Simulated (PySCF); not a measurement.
# C$_{6}$H$_{10}$ (SMILES C=C=CCCC): what the fields show

The calculation's input:

```
{"job": {"kind": "uv", "xc": "PBE0", "basis": "def2-SVPD", "nstates": 6, "ntriplets": 2}, "charge": 0, "multiplicity": 1}
C      3.293456     0.240342    -0.309006
C      2.223477     0.001174     0.379270
C      1.141850    -0.218404     1.059333
C     -0.180560     0.437047     0.775026
C     -1.197414    -0.586387     0.262049
C     -2.553778     0.052463    -0.007208
H      3.992894     1.011486    -0.026545
H      3.539011    -0.329054    -1.191840
H      1.149637    -0.935691     1.870815
H     -0.562111     0.891612     1.693998
H     -0.047589     1.225791     0.031974
H     -0.814983    -1.036000    -0.657215
H     -1.310284    -1.384584     0.999788
H     -3.257756    -0.688776    -0.378460
H     -2.960467     0.485847     0.904236
H     -2.462982     0.842077    -0.750003
```

Launched as:

```sh
OMP_NUM_THREADS=1 python probes_run.py task.json out
```

Geometry: GFN2-xTB.

The calculation used PBE0/def2-SVPD, SCF density, gas phase in PySCF 2.14.0.

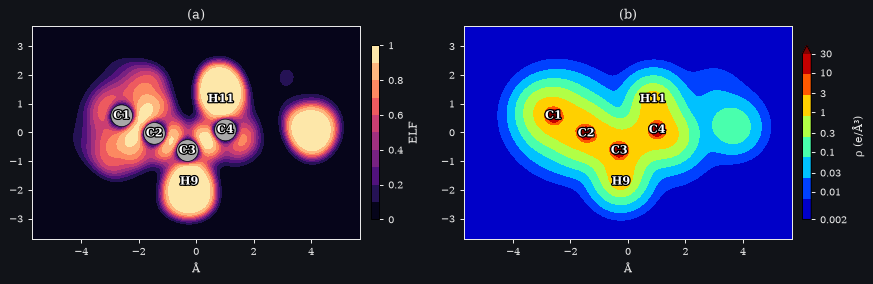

Figure 1. (a) electron localisation function; (b) total electron density on the plane of atoms C2, C3 and H9. Grey discs cover the atomic cores in the ELF map.

> Read the bonding off the picture.

The plane passes through C and H nuclei.
C–C (1.29 Å): ρ at the midpoint is about 2.4 e/Å³; the ELF peaks at about 0.90 between the atoms (a short, multiple covalent bond).
C–H (1.08 Å): ρ is about 2 e/Å³ halfway; the ELF climbs to about 1 towards the hydrogen, as it does in any bond to H; an ordinary covalent bond to hydrogen.

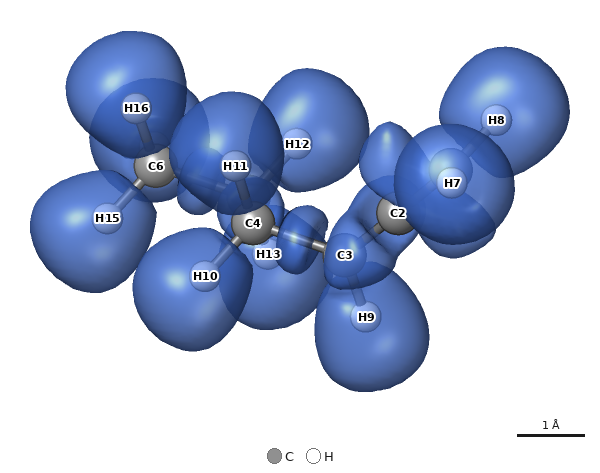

Figure 2. Isosurface of the electron localisation function at 0.75 (blue), seen at an oblique angle. Core shells and regions of very low density are left out.

> Where are the electrons localised?

The surface consists of five regions between bonded C–C atoms (shared pairs) and ten regions around hydrogen nuclei.

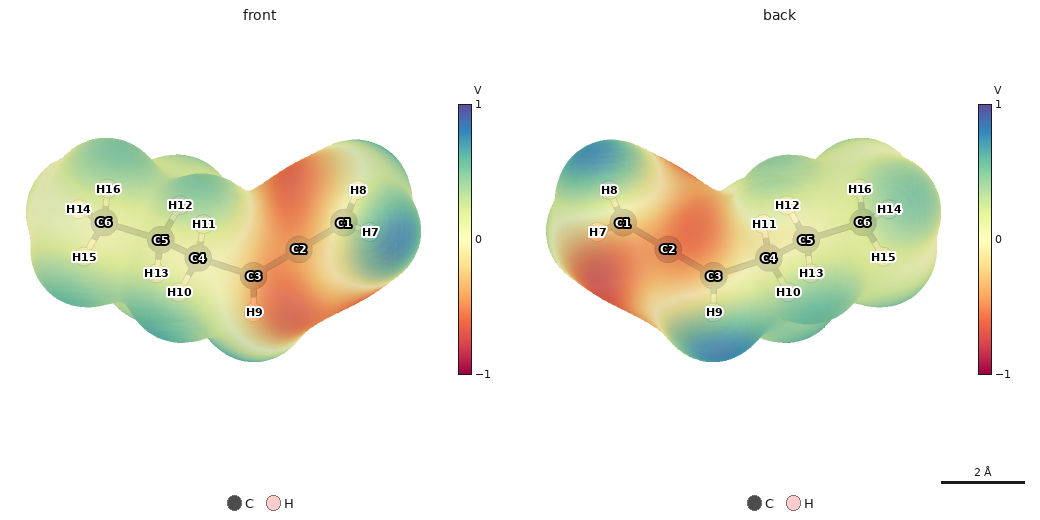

Figure 3. The molecular electrostatic potential painted on the density surface at 0.002 e/bohr³, seen from the front and from behind; red is negative and blue positive.

> Where is the surface potential most negative and most positive?

The most negative region (about −0.7 V) lies over C1, C2 and C3, the most positive (about +0.8 V) over H7, H8 and H9.

Run time: the TDDFT PBE0/def2-SVPD run behind this (16 atoms in its input) took 28 s on one thread of Arm Neoverse V2, with a peak memory of 0.8 GiB. The host was shared, so the time is rough.
